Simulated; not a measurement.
# Where in k electrons pass: Ir(110) / three layers of Al(110) / Ir(110)

Electrons pass Ir(110) / three layers of Al(110) / Ir(110) along the stacking direction (PBE). Each point is one wave vector in the plane, which is kept on the way through; one spin is counted, at 0.01 eV from the Fermi level. The mesh has 26 × 20 points. All parts share one lattice in the plane, so those that would have another are stretched or squeezed there. The atoms stand where they were built, without relaxation. Spin–orbit coupling is left out.

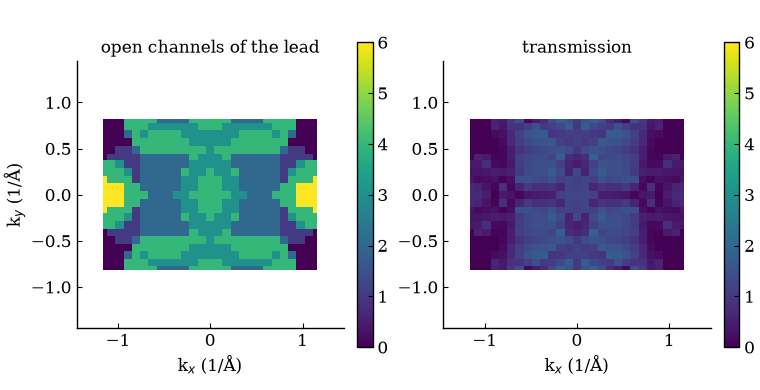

Averaged over the zone the lead offers 2.77 channels a cell and 0.80 passes, 29 %. Over 9 % of the zone the lead has no channel at this energy, so nothing can pass there.

Unless a measurement is named, the values are calculated.

Cost of the run (SCF and transmission, PBE, Al3Ir13, 16 atoms, k-mesh 14×10×2, cutoff 420 eV): 8.3 min of wall time on 4 threads of AMD EPYC 7B13 (Zen 3), shared host.
